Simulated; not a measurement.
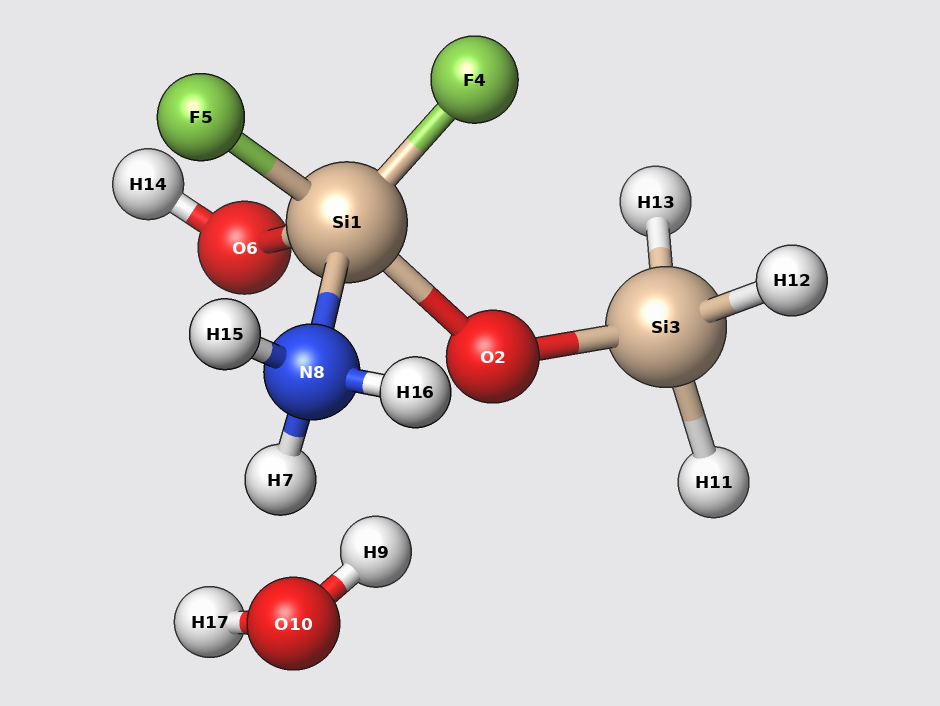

Numbered structure. The geometry was computed by an optimisation with PBE0-D4/def2-TZVP.

Which atoms are bonded, and how long are the bonds?

| bond | length (Å) |
| --- | --- |
| Si1–O2 | 1.720 |
| Si1–F4 | 1.611 |
| Si1–F5 | 1.668 |
| Si1–O6 | 1.648 |
| Si1–N8 | 1.916 |
| O2–Si3 | 1.641 |
| Si3–H11 | 1.488 |
| Si3–H12 | 1.487 |
| Si3–H13 | 1.485 |
| O6–H14 | 0.960 |
| H7–N8 | 1.037 |
| N8–H15 | 1.014 |
| N8–H16 | 1.015 |
| H9–O10 | 0.975 |
| O10–H17 | 0.960 |

Cost: a run of the PBE0-D4/def2-TZVP calculation behind this took 69 s on one NVIDIA H100 GPU, with 2 threads of AMD EPYC 7R13. Shared host and GPU; development build.
